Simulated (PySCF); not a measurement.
# C3H5F: electronic excitations at several levels of theory, part 2 of 2

PySCF 2.14.0. Atoms count from 0. The steps go on from the part before.

## (9) Excited states and response: PBE0/aug-cc-pVTZ

Job settings and geometry (Å):

```
{"job": {"kind": "uv", "xc": "PBE0", "basis": "aug-cc-pVTZ"}, "charge": 0, "multiplicity": 1}
C     -1.137036     0.104372     0.181025
C      0.275847     0.431582    -0.166917
C      1.270636    -0.448216    -0.121838
F      2.524105    -0.129418    -0.440367
H     -1.495155     0.721254     1.021742
H     -1.813166     0.301763    -0.667007
H     -1.253771    -0.952133     0.465382
H      0.519639     1.452570    -0.480563
H      1.165318    -1.497947     0.173725
```

Method: TDDFT PBE0/aug-cc-pVTZ, vertical, gas phase, core orbitals frozen in the response.

Output:

```text
coarse grid: 7448 points
cycle   1  E = -216.9470144940  dE =  3.378e-01  |g| = 4.606e-01  |ddm| = 6.175e+00
cycle   2  E = -216.9213759623  dE =  2.564e-02  |g| = 6.075e-01  |ddm| = 1.399e+00
cycle   3  E = -216.9861579644  dE = -6.478e-02  |g| = 6.702e-02  |ddm| = 7.855e-01
cycle   4  E = -216.9870186199  dE = -8.607e-04  |g| = 3.051e-02  |ddm| = 1.471e-01
cycle   5  E = -216.9872232854  dE = -2.047e-04  |g| = 8.731e-03  |ddm| = 5.192e-02
cycle   6  E = -216.9872356371  dE = -1.235e-05  |g| = 3.526e-03  |ddm| = 1.495e-02
cycle   7  E = -216.9872383161  dE = -2.679e-06  |g| = 2.571e-04  |ddm| = 5.027e-03
final grid: 72088 points
cycle   8  E = -216.9828856058  dE = -6.238e-05  |g| = 6.434e-03  |ddm| = 5.054e-01
cycle   9  E = -216.9828811909  dE =  4.415e-06  |g| = 8.119e-03  |ddm| = 2.776e-02
cycle  10  E = -216.9828946001  dE = -1.341e-05  |g| = 1.323e-03  |ddm| = 1.180e-02
cycle  11  E = -216.9828948909  dE = -2.908e-07  |g| = 2.646e-04  |ddm| = 2.064e-03
cycle  12  E = -216.9828949030  dE = -1.212e-08  |g| = 1.224e-04  |ddm| = 5.343e-04
cycle  13  E = -216.9828949063  dE = -3.307e-09  |g| = 2.577e-05  |ddm| = 2.077e-04
cycle  14  E = -216.9828949064  dE = -1.528e-10  |g| = 4.894e-06  |ddm| = 4.773e-05
converged SCF energy = -216.9828949064

Static polarisability (au): isotropic 40.835, principal 31.762 38.051 52.691

Singlet excitations
state   eV       nm        f      main configurations
  1   6.1918    200.2   0.00331   H->L 0.97
  2   6.5562    189.1   0.00282   H->L+2 0.95
  3   6.7387    184.0   0.01585   H->L+3 0.94
  4   6.9590    178.2   0.14331   H->L+1 0.61, H->L+4 0.35
  5   7.1559    173.3   0.11373   H->L+4 0.62, H->L+1 0.32
  6   7.5323    164.6   0.00100   H->L+5 0.48, H->L+6 0.46
  7   7.7101    160.8   0.00025   H->L+5 0.49, H->L+6 0.48
  8   8.0387    154.2   0.02645   H->L+7 0.95
  9   8.1607    151.9   0.03644   H->L+8 0.96
 10   8.5831    144.5   0.00055   H->L+10 0.66, H-1->L+1 0.17

Triplet excitations (Tamm-Dancoff, eV): 4.3013 6.1219 6.4715 6.6494
```

Wall time 26 s (1 thread of Arm Neoverse V2, shared host); peak memory 0.87 GiB.

Key values: HOMO -7.19 eV, LUMO -0.01 eV; lowest singlet 6.19 eV.

## (10) Excited states and response: PBE0/def2-TZVPD

Settings changed since step 9:

```diff
@@ -1,2 +1,2 @@
-{"job": {"kind": "uv", "xc": "PBE0", "basis": "aug-cc-pVTZ"}, "charge": 0, "multiplicity": 1}
+{"job": {"kind": "uv", "xc": "PBE0", "basis": "def2-TZVPD"}, "charge": 0, "multiplicity": 1}
 C     -1.137036     0.104372     0.181025
```

With the program's defaults for keys left out, this is: TDDFT PBE0/def2-TZVPD, vertical, gas phase, core orbitals frozen in the response.

Output:

```text
coarse grid: 7448 points
cycle   1  E = -216.9516986132  dE =  3.395e-01  |g| = 4.636e-01  |ddm| = 2.563e+00
cycle   2  E = -216.9253414693  dE =  2.636e-02  |g| = 6.119e-01  |ddm| = 9.994e-01
cycle   3  E = -216.9913162401  dE = -6.597e-02  |g| = 6.696e-02  |ddm| = 4.676e-01
cycle   4  E = -216.9921821195  dE = -8.659e-04  |g| = 2.992e-02  |ddm| = 7.040e-02
cycle   5  E = -216.9923805974  dE = -1.985e-04  |g| = 8.670e-03  |ddm| = 2.793e-02
cycle   6  E = -216.9923930141  dE = -1.242e-05  |g| = 3.480e-03  |ddm| = 8.666e-03
cycle   7  E = -216.9923956622  dE = -2.648e-06  |g| = 2.486e-04  |ddm| = 3.455e-03
final grid: 72088 points
cycle   8  E = -216.9889294887  dE = -4.698e-05  |g| = 5.837e-03  |ddm| = 2.206e-01
cycle   9  E = -216.9889266226  dE =  2.866e-06  |g| = 6.968e-03  |ddm| = 1.404e-02
cycle  10  E = -216.9889372583  dE = -1.064e-05  |g| = 1.252e-03  |ddm| = 6.580e-03
cycle  11  E = -216.9889375235  dE = -2.652e-07  |g| = 2.405e-04  |ddm| = 9.997e-04
cycle  12  E = -216.9889375339  dE = -1.039e-08  |g| = 9.986e-05  |ddm| = 4.053e-04
cycle  13  E = -216.9889375360  dE = -2.163e-09  |g| = 2.277e-05  |ddm| = 8.959e-05
cycle  14  E = -216.9889375361  dE = -1.148e-10  |g| = 4.586e-06  |ddm| = 3.342e-05
converged SCF energy = -216.9889375361

Static polarisability (au): isotropic 40.614, principal 31.469 37.894 52.479

Singlet excitations
state   eV       nm        f      main configurations
  1   6.5496    189.3   0.00344   H->L+1 0.97
  2   6.8925    179.9   0.00980   H->L+2 0.97
  3   7.1012    174.6   0.01371   H->L+3 0.97
  4   7.2473    171.1   0.31834   H->L 0.95
  5   8.1512    152.1   0.00276   H->L+4 0.94
  6   8.3499    148.5   0.02138   H->L+5 0.99
  7   8.6844    142.8   0.00281   H-1->L 0.69, H->L+6 0.27
  8   8.6955    142.6   0.01045   H->L+6 0.66, H-1->L 0.27
  9   8.9295    138.8   0.03013   H->L+8 0.75, H->L+7 0.19
 10   8.9601    138.4   0.05035   H->L+7 0.78, H->L+8 0.19

Triplet excitations (Tamm-Dancoff, eV): 4.3067 6.4483 6.7364 6.9813
```

Wall time 13 s (1 thread of Arm Neoverse V2, shared host); peak memory 0.74 GiB.

Key values: HOMO -7.19 eV, LUMO 0.42 eV; lowest singlet 6.55 eV.

## (11) Ultraviolet spectrum: PBE0/6-31+G*

Settings changed since step 10:

```diff
@@ -1,2 +1,2 @@
-{"job": {"kind": "uv", "xc": "PBE0", "basis": "def2-TZVPD"}, "charge": 0, "multiplicity": 1}
+{"job": {"kind": "uv", "xc": "PBE0", "basis": "6-31+G*"}, "charge": 0, "multiplicity": 1}
 C     -1.137036     0.104372     0.181025
```

With the program's defaults for keys left out, this is: TDDFT PBE0/6-31+G*, vertical, gas phase, core orbitals frozen in the response.

Output:

```text
coarse grid: 7448 points
cycle   1  E = -216.8892204380  dE =  3.506e-01  |g| = 4.111e-01  |ddm| = 2.623e+00
cycle   2  E = -216.8685136720  dE =  2.071e-02  |g| = 5.282e-01  |ddm| = 7.832e-01
cycle   3  E = -216.9243266133  dE = -5.581e-02  |g| = 6.428e-02  |ddm| = 4.536e-01
cycle   4  E = -216.9252535948  dE = -9.270e-04  |g| = 2.582e-02  |ddm| = 9.850e-02
cycle   5  E = -216.9254004868  dE = -1.469e-04  |g| = 7.828e-03  |ddm| = 2.884e-02
cycle   6  E = -216.9254120237  dE = -1.154e-05  |g| = 2.593e-03  |ddm| = 9.306e-03
cycle   7  E = -216.9254135631  dE = -1.539e-06  |g| = 2.548e-04  |ddm| = 2.481e-03
final grid: 72088 points
cycle   8  E = -216.9054243325  dE = -1.471e-05  |g| = 6.939e-03  |ddm| = 2.982e-02
cycle   9  E = -216.9054168255  dE =  7.507e-06  |g| = 9.528e-03  |ddm| = 1.395e-02
cycle  10  E = -216.9054354363  dE = -1.861e-05  |g| = 1.232e-03  |ddm| = 8.119e-03
cycle  11  E = -216.9054357589  dE = -3.226e-07  |g| = 1.670e-04  |ddm| = 1.307e-03
cycle  12  E = -216.9054357638  dE = -4.833e-09  |g| = 1.028e-04  |ddm| = 2.720e-04
cycle  13  E = -216.9054357662  dE = -2.466e-09  |g| = 1.383e-05  |ddm| = 9.593e-05
cycle  14  E = -216.9054357663  dE = -4.610e-11  |g| = 4.148e-06  |ddm| = 2.161e-05
converged SCF energy = -216.9054357663

Static polarisability (au): isotropic 36.895, principal 27.810 33.774 49.101

Singlet excitations
state   eV       nm        f      main configurations
  1   6.6222    187.2   0.00487   H->L+1 0.96
  2   6.8674    180.5   0.01092   H->L+2 0.97
  3   7.1064    174.5   0.01622   H->L+3 0.95
  4   7.1933    172.4   0.27312   H->L 0.89
  5   7.8275    158.4   0.02865   H->L+4 0.91
  6   7.8785    157.4   0.00027   H->L+5 0.95
  7   8.3737    148.1   0.01127   H->L+6 0.98
  8   8.7506    141.7   0.02645   H->L+8 0.94
  9   8.7588    141.6   0.02514   H->L+7 0.95
 10   8.8068    140.8   0.00003   H-1->L 0.94

Triplet excitations (Tamm-Dancoff, eV): 4.3308 6.5247 6.7221 6.9817
```

Run time: 4.5 s. Hardware: 1 thread of Arm Neoverse V2, shared host; peak memory 0.45 GiB.

Key values: HOMO -7.16 eV, LUMO 0.45 eV; lowest singlet 6.62 eV.

## (12) Run by run: electronic excitations

Excitations and ground-state properties, with basis size and wall time:

| run | lowest singlet (eV) | brightest (eV) | f | gap (eV) | α (Å³) | μ (D) | functions | time |
| --- | --- | --- | --- | --- | --- | --- | --- | --- |
| wB97X-D/def2-SVPD | 7.38 | 7.44 | 0.359 | 11.40 | 5.88 | 1.75 | 123 | 13 s |
| LC-wPBE/def2-SVPD | 7.51 | 7.51 | 0.369 | 12.58 | 5.76 | 1.77 | 123 | 17 s |
| PBE0/6-31G* | 7.90 | 7.90 | 0.422 | 7.94 | 4.74 | 1.45 | 66 | 3.5 s |
| PBE0/def2-SVP | 7.78 | 7.78 | 0.430 | 7.84 | 4.93 | 1.59 | 81 | 4.2 s |
| PBE0/def2-TZVP | 7.37 | 7.43 | 0.362 | 7.70 | 5.64 | 1.63 | 154 | 9.5 s |
| PBE0/aug-cc-pVDZ | 6.19 | 7.01 | 0.186 | 7.21 | 6.01 | 1.69 | 137 | 8.2 s |
| PBE0/aug-cc-pVTZ | 6.19 | 6.96 | 0.143 | 7.19 | 6.05 | 1.67 | 299 | 26 s |
| PBE0/def2-TZVPD | 6.55 | 7.25 | 0.318 | 7.61 | 6.02 | 1.67 | 196 | 13 s |
| PBE0/6-31+G* | 6.62 | 7.19 | 0.273 | 7.61 | 5.47 | 1.79 | 82 | 4.5 s |

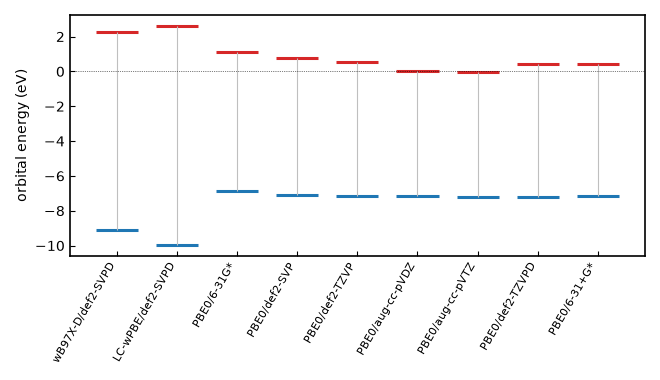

HOMO (blue) and LUMO (red) run by run.

## (13) Summary of results

What follows sums up all 2 parts.

| quantity | value |
| --- | --- |
| point group | Cs |
| rotational constants (main isotopes) | 43.50, 3.88, 3.65 GHz |
| lowest singlet (wB97X-D/def2-SVPD) | 7.38 eV (168 nm), f = 0.015 |
| brightest single state of those computed | state 2, 7.44 eV, f = 0.359 |
| lowest triplet | 4.47 eV |
| vertical ionisation energy (ΔSCF) | 9.67 eV |
| range of the lowest singlet | 6.19 to 7.90 eV |

**Reading.** Single values in the summary come from the first run of each kind that ended normally (wB97X-D/def2-SVPD), which need not be the best level. Relaxing lowered the energy by 0.148 eV in 7 steps; the close pair that moved most is C2–F3, from 1.399 to 1.332 Å. No frequency check was run at this level, so the end point may be a saddle. The lowest singlet, at 7.38 eV, is HOMO→LUMO+1 0.85 and is weak; of the 10 states computed, the strongest absorption comes from state 2 at 7.44 eV. The lowest triplet lies 2.91 eV below the lowest singlet (triplets in Tamm-Dancoff, singlets in full TDDFT). At wB97X-D/def2-SVPD, the highest states lie near or above the ionisation energy, where they hang on the basis. ΔSCF puts the ionisation energy at 9.67 eV, 0.55 eV above −ε(HOMO). The lowest singlet runs from 6.19 eV (PBE0/aug-cc-pVDZ) to 7.90 eV (PBE0/6-31G*), while the orbital gap spans 7.19 to 12.58 eV. The lowest state need not be the same one in every run.
